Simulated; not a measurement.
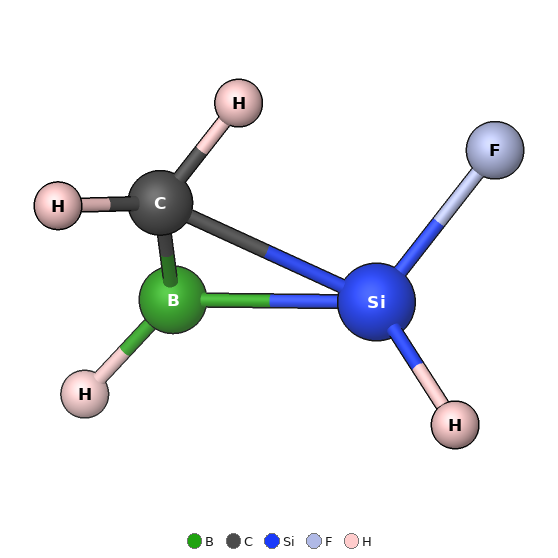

A ball-and-stick model of a molecule. Every bond is drawn as one stick, whatever its order.

The geometry was computed by an optimisation with PBE-D4/def2-SVP. No frequency run is at hand to confirm it as a minimum.

Describe the molecule.

It has 8 atoms: 1 carbon, 4 hydrogen, 1 boron, 1 fluorine and 1 silicon (CH₄BFSi). This geometry has C1 symmetry.

Timing: the calculation behind this (8 atoms in its input) took 56 s (wall time) on 2 threads of Intel Xeon Platinum 8259CL. The host was shared, and the program was a development build.
